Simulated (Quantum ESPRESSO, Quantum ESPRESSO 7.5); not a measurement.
# Complex bands of Mg2C (antifluorite type) under compression and tension

Aim: the equilibrium lattice constant of Mg2C (antifluorite type), and how gap and tunnelling decay along [001] change around it.

Method: plane-wave DFT, PBE, GBRV ultrasoft pseudopotentials, in Quantum ESPRESSO 7.5.

The structure was built from a prototype and need not be the compound's stable phase.

**1. Starting point**

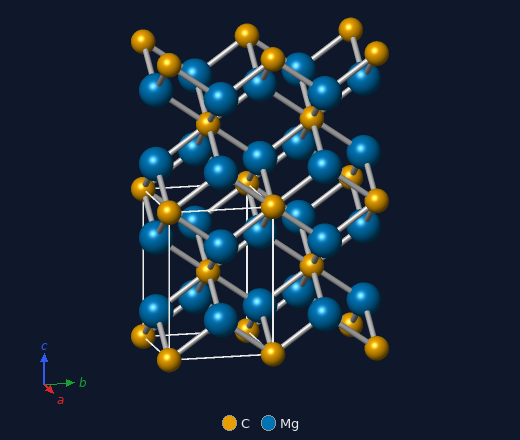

Start, viewed from the side, with the c axis up; carbon orange, magnesium blue. 1×2×2 cells are drawn. Some periodic images of atoms are drawn too.

**2. SCF with pw.x, a = 5.123 Å**

pwcond needs a cell whose third axis lies along the current and stands perpendicular to the other two.

Input file a0.scf.in:

```
&control
  prefix = 'a0.scf'
  outdir = './out'
  pseudo_dir = './pseudo'
  calculation = 'scf'
  tprnfor = .true.
/
&system
  ibrav = 0
  nat = 6
  ntyp = 2
  ecutwfc = 40
  ecutrho = 200
  occupations = 'fixed'
  nbnd = 28
/
&electrons
  conv_thr = 1e-09
  mixing_beta = 0.6
  electron_maxstep = 120
/
ATOMIC_SPECIES
  C   12.0110  c_pbe_v1.2.uspp.F.UPF
  Mg  24.3050  mg_pbe_v1.4.uspp.F.UPF
CELL_PARAMETERS angstrom
  3.62250804001868 0.00000000000000 0.00000000000000
  0.00000000000000 3.62250804001868 0.00000000000000
  0.00000000000000 0.00000000000000 5.12300000000000
ATOMIC_POSITIONS crystal
  C   0.000000000000 0.000000000000 0.000000000000
  Mg  0.500000000000 0.000000000000 0.250000000000
  Mg  0.000000000000 0.500000000000 0.250000000000
  C   0.500000000000 0.500000000000 0.500000000000
  Mg  0.500000000000 0.000000000000 0.750000000000
  Mg  0.000000000000 0.500000000000 0.750000000000
K_POINTS automatic
  6 6 6 0 0 0
```

Launch:

```console
$ OMP_NUM_THREADS=1 mpirun -n 4 pw.x -nk 4 -in a0.scf.in > a0.scf.out
```

Log:

```text
Program PWSCF v.7.5 starts
[citation notice left out]

     Parallel version (MPI & OpenMP), running on       4 processor cores
     Number of MPI processes:                 4
     Threads/MPI process:                     1

     MPI processes distributed on     1 nodes
[...]
Current dimensions of program PWSCF are:
     Max number of different atomic species (ntypx) = 10
     Max number of k-points (npk) =  40000
     Max angular momentum in pseudopotentials (lmaxx) =  4
     Found identity + ( -0.5000 -0.5000 -0.5000) symmetry
     This is a supercell, fractional translations are disabled
     Message from routine setup:
     using ibrav=0 with symmetry is DISCOURAGED, use correct ibrav instead

     K-points division:     npool     =       4
     Subspace diagonalization in iterative solution of the eigenvalue problem:
     a serial algorithm will be used

     G-vector sticks info
     --------------------
     sticks:   dense  smooth     PW     G-vecs:    dense   smooth      PW
     Sum         749     593    185                21695    15567    2725

     Using Slab Decomposition

     bravais-lattice index     =            0
     lattice parameter (alat)  =       6.8455  a.u.
     unit-cell volume          =     453.6696 (a.u.)^3
     number of atoms/cell      =            6
     number of atomic types    =            2
     number of electrons       =        48.00
     number of Kohn-Sham states=           28
     kinetic-energy cutoff     =      40.0000  Ry
     charge density cutoff     =     200.0000  Ry
     scf convergence threshold =      1.0E-09
     mixing beta               =       0.6000
     number of iterations used =            8  plain     mixing
     Exchange-correlation=  SLA  PW   PBX  PBC
                           (   1   4   3   4   0   0   0)

     celldm(1)=   6.845548  celldm(2)=   0.000000  celldm(3)=   0.000000
     celldm(4)=   0.000000  celldm(5)=   0.000000  celldm(6)=   0.000000

     crystal axes: (cart. coord. in units of alat)
               a(1) = (   1.000000   0.000000   0.000000 )
               a(2) = (   0.000000   1.000000   0.000000 )
               a(3) = (   0.000000   0.000000   1.414214 )

     reciprocal axes: (cart. coord. in units 2 pi/alat)
               b(1) = (  1.000000  0.000000  0.000000 )
               b(2) = (  0.000000  1.000000  0.000000 )
               b(3) = (  0.000000  0.000000  0.707107 )

     PseudoPot. # 1 for C  read from file:
     ./pseudo/c_pbe_v1.2.uspp.F.UPF
     Pseudo is Ultrasoft + core correction, Zval =  4.0
     Generated by new atomic code, or converted to UPF format
     Using radial grid of  721 points,  4 beta functions with:
                l(1) =   0
                l(2) =   0
                l(3) =   1
                l(4) =   1
     Q(r) pseudized with  8 coefficients,  rinner =    1.100   1.100   1.100

     PseudoPot. # 2 for Mg read from file:
     ./pseudo/mg_pbe_v1.4.uspp.F.UPF
     Pseudo is Ultrasoft, Zval = 10.0
     Generated by new atomic code, or converted to UPF format
     Using radial grid of  821 points,  7 beta functions with:
                l(1) =   0
                l(2) =   0
                l(3) =   0
                l(4) =   1
                l(5) =   1
                l(6) =   2
                l(7) =   2
     Q(r) pseudized with  8 coefficients,  rinner =    1.200   1.200   1.200
                                                       1.200   1.200

     atomic species   valence    mass     pseudopotential
     C                 4.00    12.01100     C ( 1.00)
     Mg               10.00    24.30500     Mg( 1.00)

     16 Sym. Ops., with inversion, found

   Cartesian axes

     site n.     atom                  positions (alat units)
         1        C      tau(   1) = (   0.0000000   0.0000000   0.0000000  )
         2        Mg     tau(   2) = (   0.5000000   0.0000000   0.3535534  )
         3        Mg     tau(   3) = (   0.0000000   0.5000000   0.3535534  )
         4        C      tau(   4) = (   0.5000000   0.5000000   0.7071068  )
         5        Mg     tau(   5) = (   0.5000000   0.0000000   1.0606602  )
         6        Mg     tau(   6) = (   0.0000000   0.5000000   1.0606602  )

     number of k points=    40
                       cart. coord. in units 2pi/alat
        k(    1) = (   0.0000000   0.0000000   0.0000000), wk =   0.0092593
        k(    2) = (   0.0000000   0.0000000   0.1178511), wk =   0.0185185
        k(    3) = (   0.0000000   0.0000000   0.2357023), wk =   0.0185185
        k(    4) = (   0.0000000   0.0000000  -0.3535534), wk =   0.0092593
        k(    5) = (   0.0000000   0.1666667   0.0000000), wk =   0.0370370
        k(    6) = (   0.0000000   0.1666667   0.1178511), wk =   0.0740741
        k(    7) = (   0.0000000   0.1666667   0.2357023), wk =   0.0740741
        k(    8) = (   0.0000000   0.1666667  -0.3535534), wk =   0.0370370
        k(    9) = (   0.0000000   0.3333333   0.0000000), wk =   0.0370370
        k(   10) = (   0.0000000   0.3333333   0.1178511), wk =   0.0740741
[...]
k(   40) = (  -0.5000000  -0.5000000  -0.3535534), wk =   0.0092593

     Dense  grid:    21695 G-vectors     FFT dimensions: (  32,  32,  45)

     Smooth grid:    15567 G-vectors     FFT dimensions: (  27,  27,  40)

     Estimated max dynamical RAM per process >      45.63 MB

     Estimated total dynamical RAM >     166.64 MB

     Initial potential from superposition of free atoms

     starting charge      46.7990, renormalised to      48.0000
     Starting wfcs are   28 randomized atomic wfcs

     total cpu time spent up to now is        0.8 secs

     per-process dynamical memory:    31.8 Mb

     Self-consistent Calculation

     iteration #  1     ecut=    40.00 Ry     beta= 0.60
     Davidson diagonalization with overlap
     ethr =  1.00E-02,  avg # of iterations =  5.1

     total cpu time spent up to now is        1.4 secs

     total energy              =    -523.28060299 Ry
     estimated scf accuracy    <       2.09983225 Ry

     iteration #  2     ecut=    40.00 Ry     beta= 0.60
[...]
total energy              =    -523.95553017 Ry
     estimated scf accuracy    <       0.87986021 Ry

     iteration #  3     ecut=    40.00 Ry     beta= 0.60
[...]
total energy              =    -524.08787499 Ry
     estimated scf accuracy    <       0.01427302 Ry

     iteration #  4     ecut=    40.00 Ry     beta= 0.60
[...]
total energy              =    -524.08989664 Ry
     estimated scf accuracy    <       0.00178393 Ry

     iteration #  5     ecut=    40.00 Ry     beta= 0.60
[...]
total energy              =    -524.09024813 Ry
     estimated scf accuracy    <       0.00012822 Ry

     iteration #  6     ecut=    40.00 Ry     beta= 0.60
[...]
total energy              =    -524.09026637 Ry
     estimated scf accuracy    <       0.00000314 Ry

     iteration #  7     ecut=    40.00 Ry     beta= 0.60
[...]
total energy              =    -524.09026758 Ry
     estimated scf accuracy    <       0.00000084 Ry

     iteration #  8     ecut=    40.00 Ry     beta= 0.60
[...]
total energy              =    -524.09026743 Ry
     estimated scf accuracy    <       0.00000045 Ry

     iteration #  9     ecut=    40.00 Ry     beta= 0.60
[...]
total energy              =    -524.09026752 Ry
     estimated scf accuracy    <          1.3E-09 Ry

     iteration # 10     ecut=    40.00 Ry     beta= 0.60
[...]
End of self-consistent calculation

          k = 0.0000 0.0000 0.0000 (  1923 PWs)   bands (ev):

   -64.9862 -64.9665 -64.9475 -64.9292 -31.8661 -31.8390 -31.8390 -31.8149
   -31.8147 -31.8147 -31.6852 -31.6850 -31.6850 -31.6688 -31.6688 -31.6543
    -2.1907   0.3232   4.8723   7.6028   7.6028   9.1771   9.1773   9.1773
     9.9256  11.8360  14.3326  16.9366

          k = 0.0000 0.0000 0.1179 (  1931 PWs)   bands (ev):

   -64.9849 -64.9678 -64.9463 -64.9304 -31.8541 -31.8374 -31.8374 -31.8163
   -31.8163 -31.8042 -31.6975 -31.6839 -31.6839 -31.6699 -31.6699 -31.6651
    -2.0722   0.0578   5.1525   7.6841   7.6841   8.6295   9.0354   9.0354
    10.2578  12.4192  14.4693  16.7027

          k = 0.0000 0.0000 0.2357 (  1928 PWs)   bands (ev):

   -64.9813 -64.9714 -64.9430 -64.9338 -31.8329 -31.8329 -31.8212 -31.8208
   -31.8208 -31.7749 -31.7308 -31.6946 -31.6810 -31.6810 -31.6729 -31.6729
    -1.7273  -0.5425   5.8249   7.6489   7.9189   7.9189   8.6857   8.6857
    11.1943  13.1394  14.8616  16.1279

          k = 0.0000 0.0000-0.3536 (  1964 PWs)   bands (ev):

   -64.9764 -64.9764 -64.9384 -64.9384 -31.8269 -31.8269 -31.8269 -31.8269
   -31.7761 -31.7761 -31.7349 -31.7349 -31.6769 -31.6769 -31.6769 -31.6769
    -1.1915  -1.1915   6.6828   6.6828   8.2749   8.2749   8.2749   8.2749
    12.4736  12.4737  15.4517  15.4518

          k = 0.0000 0.1667 0.0000 (  1914 PWs)   bands (ev):

   -64.9835 -64.9640 -64.9501 -64.9317 -31.8626 -31.8302 -31.8287 -31.8182
   -31.8063 -31.8049 -31.6969 -31.6953 -31.6831 -31.6800 -31.6786 -31.6562
    -1.9561   0.3384   5.1289   6.4915   7.7632   8.0303   8.8789   9.1874
    10.8883  12.7838  15.2349  16.7867

          k = 0.0000 0.1667 0.1179 (  1931 PWs)   bands (ev):

   -64.9822 -64.9653 -64.9488 -64.9329 -31.8507 -31.8286 -31.8271 -31.8086
   -31.8066 -31.8065 -31.6967 -31.6943 -31.6942 -31.6811 -31.6797 -31.6672
    -1.8424   0.1167   5.1899   6.8216   7.4962   7.8398   9.0659   9.0660
    11.1519  13.0007  15.3417  16.7607

[...]
highest occupied, lowest unoccupied level (ev):     9.1874    9.9256

!    total energy              =    -524.09026752 Ry
     estimated scf accuracy    <          5.6E-10 Ry

     The total energy is the sum of the following terms:
     one-electron contribution =    -354.65037709 Ry
     hartree contribution      =     182.28905300 Ry
     xc contribution           =     -75.60513415 Ry
     ewald contribution        =    -276.12380929 Ry

     convergence has been achieved in  10 iterations

     Forces acting on atoms (cartesian axes, Ry/au):

     atom    1 type  1   force =     0.00000000    0.00000000    0.00000000
     atom    2 type  2   force =     0.00000000    0.00000000    0.00000532
     atom    3 type  2   force =     0.00000000    0.00000000    0.00000532
     atom    4 type  1   force =     0.00000000    0.00000000    0.00000000
     atom    5 type  2   force =     0.00000000    0.00000000   -0.00000532
     atom    6 type  2   force =     0.00000000    0.00000000   -0.00000532

     Total force =     0.000011     Total SCF correction =     0.000024
     SCF correction compared to forces is large: reduce conv_thr to get better values

[...]
=------------------------------------------------------------------------------=
   JOB DONE.
=------------------------------------------------------------------------------=
```

Wall time 6.2 s (4 MPI ranks of Intel Xeon 6975P-C (Granite Rapids), shared host); peak memory 0.36 GiB.

Read from the output:

```
free energy                          : -7130.6113 eV
valence top, on the run's zero       : 9.187 eV
conduction bottom, on the run's zero : 9.926 eV
gap by band count                    : 0.7382 eV
```

[end of part 1 of 4]

[Logs are printed without paths, hosts, clocks, repeated set-up lines and the standing remarks that a program may print on its own settings, such as how far it seeks lower states.]

[Hosts, paths, dates, database ids (printed as entryN), source tags and the programs' standing remarks are cut or masked in the printed files.]

[Maps of the electrostatic potential energy from the unnamed code leave out the sawtooth potential of an applied field or a dipole correction, so their vacuum need not be flat; planar profiles and work functions include it.]
